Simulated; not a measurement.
GeH6OSn (SMILES [GeH3][O][SnH3])

The calculation's input:

```
crystal:
  periodic: [false, false, false]
  atoms:
    - {symbol: Ge, position_ang: [-0.023066, -0.376062, 0.352871]}
    - {symbol: O, position_ang: [0.444015, 1.236857, 0.935894]}
    - {symbol: Sn, position_ang: [0.479648, 2.004568, 2.777823]}
    - {symbol: H, position_ang: [-1.503363, -0.660772, 0.710134]}
    - {symbol: H, position_ang: [0.875536, -1.456331, 1.005249]}
    - {symbol: H, position_ang: [0.171202, -0.362030, -1.175457]}
    - {symbol: H, position_ang: [-1.123484, 1.954143, 3.402460]}
    - {symbol: H, position_ang: [1.555266, 1.052570, 3.726262]}
    - {symbol: H, position_ang: [1.046132, 3.603692, 2.543186]}
basis:
  gaussian: {orbitals: def2-TZVPD}
hamiltonian: {xc: pbe0}
output: {forces: true, orbitals: {seedname: orbitals}}
```

Launched as:

```sh
dft run input.yaml --threads 2 --pin off --max-ram 4350MiB --events-out events.jsonl --progress --plain --runs-dir runs
```

Geometry: B3LYP-D3(BJ)/def2-SVP; core potentials replace the inner electrons of Sn.

These are results of isolated molecule in a Gaussian basis; Kohn-Sham density functional theory, functional PBE0, not measurements.

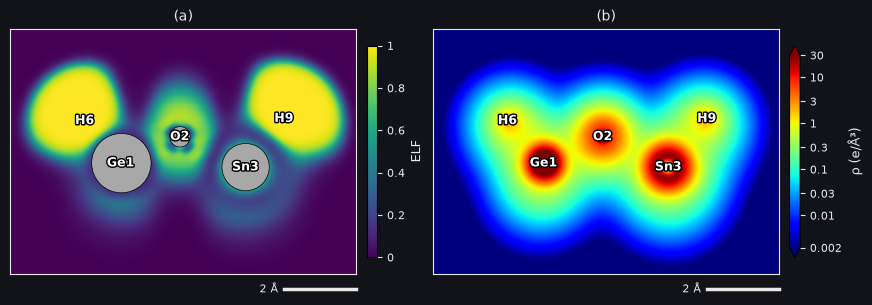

Figure 1. (a) ELF; (b) electron density on the plane of atoms Ge1, O2 and Sn3. Grey discs cover the atomic cores in the ELF map.

Interpret the plot.

Answer. The plane passes through Ge, O, Sn and H nuclei.
Ge–O (1.78 Å): ρ is about 0.98 e/Å³ halfway; the ELF peaks at about 0.80 in the valence shell of O, 0.6 Å from its nucleus, and is about 0.35 at the midpoint.
Sn–O (2.00 Å): ρ is about 0.76 e/Å³ halfway; the ELF peaks at about 0.80 in the valence shell of O, 0.6 Å from its nucleus, and drops to about 0.15 between the two atoms.
Ge–H (1.54 Å): the density is about 1.1 e/Å³ at the midpoint; the ELF climbs to about 1 towards the hydrogen.
Sn–H (1.71 Å): ρ at the midpoint is about 1.2 e/Å³; the ELF climbs to about 1 towards the hydrogen.
The ELF also peaks beside O2, away from the bonds: lone-pair regions.

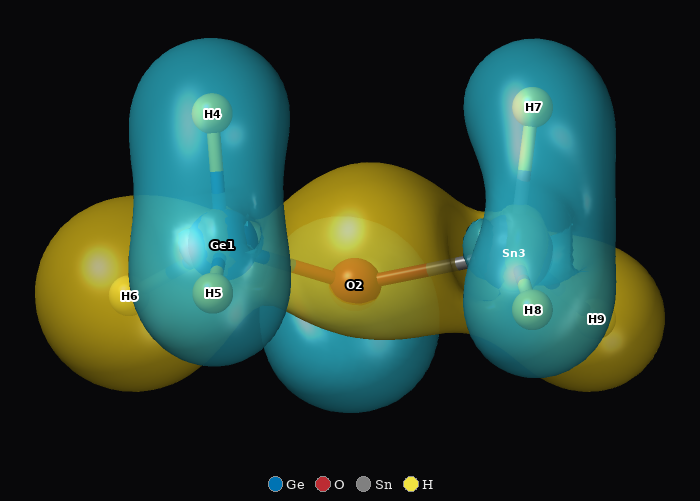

Figure 2. The HOMO−1 at ±0.06 Å⁻³ᐟ² (yellow and cyan are the two phases), seen at a tilt.

What is the character of this orbital?

Answer. Its weight (Hirshfeld) is mainly on O2 (about 50 %), Ge1 (about 15 %), Sn3 (about 10 %) and H6 (about 10 %). Its energy is −8.32 eV.

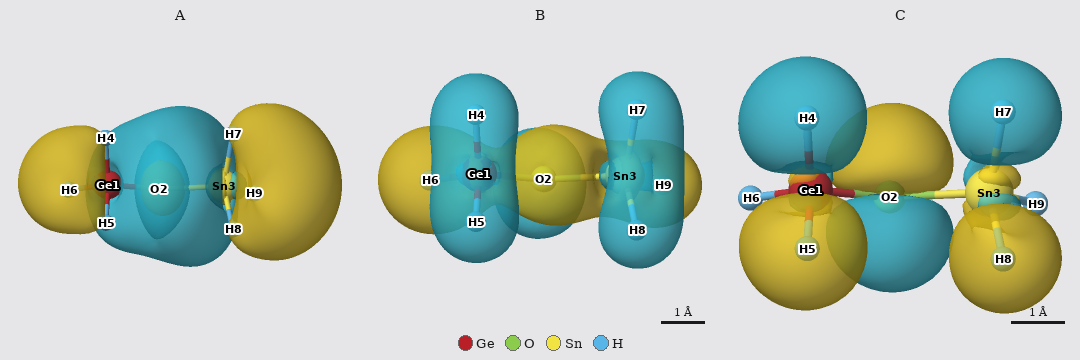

Figure 3. Three frontier orbitals at ±0.05 Å⁻³ᐟ² (yellow and cyan are the two phases), in no order.

Order the three orbitals by energy and name them.

Answer. B is the HOMO−1 (−8.32 eV). It lies mainly on O2 (about 50 %), Ge1 (about 15 %), Sn3 (about 10 %) and H6 (about 10 %). C is the HOMO (−7.98 eV). Its weight (Hirshfeld) is mainly on O2 (about 55 %), Ge1 (about 10 %), Sn3 (about 10 %), H4 (about 10 %) and H5 (about 10 %). A is the LUMO (−0.88 eV). By Hirshfeld shares it lies mainly on Sn3 (about 50 %), Ge1 (about 20 %) and O2 (about 10 %).

What is the HOMO–LUMO gap?

Answer. 7.10 eV between the orbital energies.

Time and hardware: the run behind this (9 atoms in its input) took 4.2 s of wall time on 2 threads of Intel Xeon 6975P-C (Granite Rapids). The host was shared, so the time is rough. The program was a development build.
